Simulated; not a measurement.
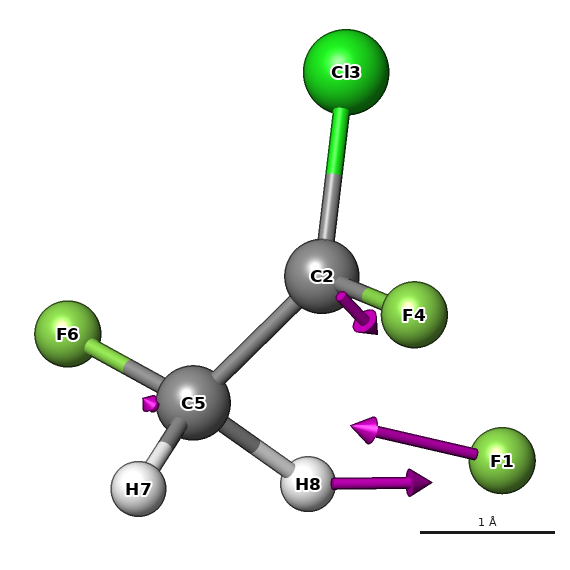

Arrows show the forces on the atoms, 0.6 Å of arrow for 1 eV/Å; forces under a tenth of the largest aren't drawn. Level of theory: PBE0-D4/def2-SVP.

On which atom is the force largest, and how large is it?

On F1: 1.78 eV/Å.

List the force components in the frame of the picture (x right, y up, z towards the viewer), in eV/Å.

| atom | Fx | Fy | Fz |
| --- | --- | --- | --- |
| F1 | −1.57 | 0.36 | 0.76 |
| C2 | 0.47 | −0.49 | −0.53 |
| Cl3 | 0.00 | −0.01 | 0.00 |
| F4 | 0.00 | 0.00 | 0.00 |
| C5 | −0.16 | 0.12 | 0.14 |
| F6 | 0.00 | 0.00 | 0.00 |
| H7 | 0.00 | 0.00 | 0.00 |
| H8 | 1.25 | 0.02 | −0.37 |

Time and hardware: the PBE0-D4/def2-SVP run behind this (8 atoms in its input) took 55 s of wall time on 4 threads of virtual AMD Turin. The host was shared with other jobs. The program was a development build.
